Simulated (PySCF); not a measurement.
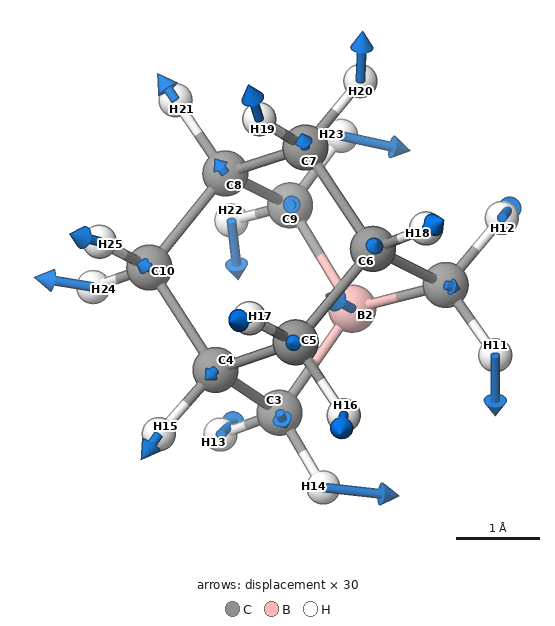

This is a relaxation of C9H15B. The starting structure is drawn; blue arrows show the displacements, 30 times their true length. The two geometries are superimposed by the best rigid fit.

The picture is a ball-and-stick view, seen at a tilt.

The start comes from GFN2-xTB.

Computed with PBE0-D3(BJ)/def2-SVP geometry optimisation, gas phase (PySCF 2.14.0, density-fitted response routines). 

Question: Atoms of which element are displaced furthest, and by how much?

Answer: Hydrogen: up to 0.033 Å, against 0.020 Å for boron.

Question: What happened in the run?

Answer: An H atom moves most after the best rigid fit: 0.033 Å. By element the largest moves are H 0.033 Å, B 0.020 Å, C 0.010 Å. Among the contacts that change: C–C 1.552 → 1.565 Å, C–H 1.091 → 1.101 Å, C–C 1.529 → 1.534 Å. The energy falls by 0.048 eV in 3 geometry steps.

The PBE0-D3(BJ)/def2-SVP geometry optimisation behind this (25 atoms in its input) took 2 min on one thread of Arm Neoverse V1, with a peak memory of 1.1 GiB. The host was shared with other jobs, which can slow a run.
